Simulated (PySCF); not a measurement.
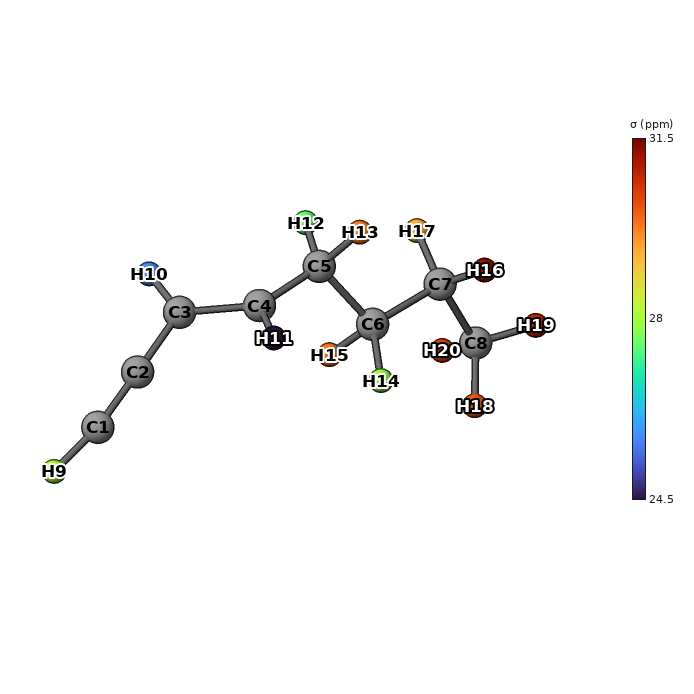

Atoms are coloured by their isotropic NMR shieldings (H only, the others grey). Geometry: a frame of a GFN2-xTB molecular-dynamics simulation, not a minimum. Properties computed with GIAO PBE0/pcSseg-1 NMR shielding, non-relativistic, gas phase (PySCF 2.14.0).

Give the isotropic NMR shieldings of the H atoms atom by atom.

```json
{"atom": "H9", "σ (ppm)": "28.15"}
{"atom": "H10", "σ (ppm)": "25.69"}
{"atom": "H11", "σ (ppm)": "24.52"}
{"atom": "H12", "σ (ppm)": "27.49"}
{"atom": "H13", "σ (ppm)": "29.73"}
{"atom": "H14", "σ (ppm)": "27.88"}
{"atom": "H15", "σ (ppm)": "29.87"}
{"atom": "H16", "σ (ppm)": "31.19"}
{"atom": "H17", "σ (ppm)": "29.28"}
{"atom": "H18", "σ (ppm)": "30.10"}
{"atom": "H19", "σ (ppm)": "30.81"}
{"atom": "H20", "σ (ppm)": "30.39"}
```

The PBE0/pcSseg-1 NMR shielding run behind this (20 atoms in its input) took 80 s of wall time on one thread (processor not recorded).
